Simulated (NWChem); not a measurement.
## Single-point calculation of CF$_{4}$

- system: CF$_{4}$, multiplicity 3
- method: HF/3-21G, UHF (NWChem 7.3.0)

The run did not end well. The geometry is that of the parent species in another charge or spin state. The geometry comes from this level: PBE0-D4/def2-TZVP.

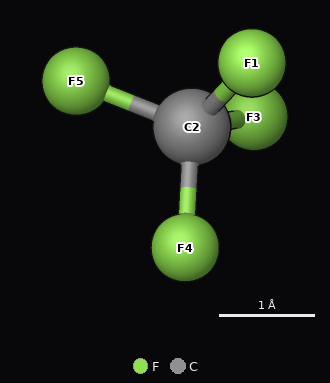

Fig. 1: The input geometry (ball-and-stick view, seen at a tilt; atoms are numbered from 1 in the order of the input).

**Input**
```
start job
title "CF4"
memory stack 880 mb heap 220 mb global 1100 mb

geometry units angstrom noautosym nocenter noautoz
 F    -0.850100    0.025300    0.989500
 C     0.010000   -0.014700   -0.008300
 F     1.157500   -0.501300    0.420100
 F    -0.464000   -0.786000   -0.966200
 F     0.196600    1.203000   -0.476700
end

basis "ao basis" spherical bse
 * library 3-21G
end

scf
 triplet
 uhf
 thresh 1e-08
 maxiter 80
 print low
end

task scf
```

Launched with:
```bash
nwchem job.nw > job.out
```

**Output**
```
Northwest Computational Chemistry Package (NWChem) 7.3.0
             --------------------------------------------------------

           Job information
           ---------------

    nwchem branch   = 7.3.0
    use scalapack   = T
    input           = job.nw
    prefix          = job.
    data base       = ./job.db
    status          = startup
    nproc           =        1

           Memory information
           ------------------

    heap     =     28835840 doubles =      220.0 Mbytes
    stack    =    115343357 doubles =      880.0 Mbytes
    global   =    144179200 doubles =     1100.0 Mbytes (distinct from heap & stack)
    total    =    288358397 doubles =     2200.0 Mbytes
    verify   = yes
    hardfail = no

           Directory information
           ---------------------

  0 permanent = .
  0 scratch   = .

                                NWChem Input Module
                                -------------------

                                        CF4
                                        ---

 Scaling coordinates for geometry "geometry" by  1.889725989
 (inverse scale =  0.529177249)

                             Geometry "geometry" -> ""
                             -------------------------

 Output coordinates in angstroms (scale by  1.889725989 to convert to a.u.)

  No.       Tag          Charge          X              Y              Z
 ---- ---------------- ---------- -------------- -------------- --------------
    1 F                    9.0000    -0.85010000     0.02530000     0.98950000
    2 C                    6.0000     0.01000000    -0.01470000    -0.00830000
    3 F                    9.0000     1.15750000    -0.50130000     0.42010000
    4 F                    9.0000    -0.46400000    -0.78600000    -0.96620000
    5 F                    9.0000     0.19660000     1.20300000    -0.47670000

      Atomic Mass
      -----------

      F                 18.998400
      C                 12.000000

 Effective nuclear repulsion energy (a.u.)     206.2200701498

            Nuclear Dipole moment (a.u.)
            ----------------------------
        X                 Y               Z
 ---------------- ---------------- ----------------
     0.7936849152    -1.1701183321    -0.6604592330

            XYZ format geometry
            -------------------
     5
 geometry
 F                    -0.85010000     0.02530000     0.98950000
 C                     0.01000000    -0.01470000    -0.00830000
 F                     1.15750000    -0.50130000     0.42010000
 F                    -0.46400000    -0.78600000    -0.96620000
 F                     0.19660000     1.20300000    -0.47670000

 ==============================================================================
                                internuclear distances
 ------------------------------------------------------------------------------
       center one      |      center two      | atomic units |  angstroms
 ------------------------------------------------------------------------------
    2 C                |   1 F                |     2.49055  |     1.31794
    3 F                |   2 C                |     2.49061  |     1.31798
    4 F                |   2 C                |     2.49068  |     1.31801
    5 F                |   2 C                |     2.49058  |     1.31796
 ------------------------------------------------------------------------------
                         number of included internuclear distances:          4
 ==============================================================================

 ==============================================================================
                                 internuclear angles
 ------------------------------------------------------------------------------
        center 1       |       center 2       |       center 3       |  degrees
 ------------------------------------------------------------------------------
    1 F                |   2 C                |   3 F                |   109.47
    1 F                |   2 C                |   4 F                |   109.47
    1 F                |   2 C                |   5 F                |   109.48
    3 F                |   2 C                |   4 F                |   109.47
    3 F                |   2 C                |   5 F                |   109.47
    4 F                |   2 C                |   5 F                |   109.47
 ------------------------------------------------------------------------------
                            number of included internuclear angles:          6
 ==============================================================================

 Summary of "ao basis" -> "" (spherical)
 ------------------------------------------------------------------------------
       Tag                 Description            Shells   Functions and Types
 ---------------- ------------------------------  ------  ---------------------
 *                           3-21G                    on all atoms

                      Basis "ao basis" -> "ao basis" (spherical)
                      -----
  [basis functions not shown]

 Summary of "ao basis" -> "ao basis" (spherical)
 ------------------------------------------------------------------------------
       Tag                 Description            Shells   Functions and Types
 ---------------- ------------------------------  ------  ---------------------
 F                           3-21G                   5        9   3s2p
 C                           3-21G                   5        9   3s2p

                                 NWChem SCF Module
                                 -----------------

                                        CF4

  ao basis        = "ao basis"
  functions       =    45
  atoms           =     5
  alpha electrons =    22
  beta  electrons =    20
  charge          =   0.00
  wavefunction    = UHF
  input vectors   = atomic
  output vectors  = ./job.movecs
  use symmetry    = F
  symmetry adapt  = F

 Forming initial guess at       0.0s

 Starting SCF solution at       0.0s

  ga_iter_lsolve: convergence stagnant ... aborting solve

      Calculation failed to converge
      ------------------------------

       Final UHF  results
       ------------------

         Total SCF energy =   -432.772847056879
      One electron energy =  -1014.077179164151
      Two electron energy =    375.084261957448
 Nuclear repulsion energy =    206.220070149824

                       Sz =      1.0000
                 Sz(Sz+1) =      2.0000
                      S^2 =      2.0059

        Time for solution =      6.1s

 ------------------------------------------------------------------------
 scf energy failed                                                                                  0
 ------------------------------------------------------------------------
 ------------------------------------------------------------------------
  current input line :
    25: task scf
 ------------------------------------------------------------------------
 ------------------------------------------------------------------------
 This type of error is most commonly associated with calculations not reaching convergence criteria
 ------------------------------------------------------------------------

0:scf energy failed:Received an Error in Communication
  Errorcode: -1
```

**Outcome**

```tsv
quantity	value
outcome	not converged
basis functions	45
hardware	1 thread of AMD EPYC (Zen 5), 16 GiB of memory available, shared host
wall time	6.9 s
peak memory	0.099 GiB
```

The run did not converge. Its last values aren't those of a finished run. Notes on the run: scf energy failed.
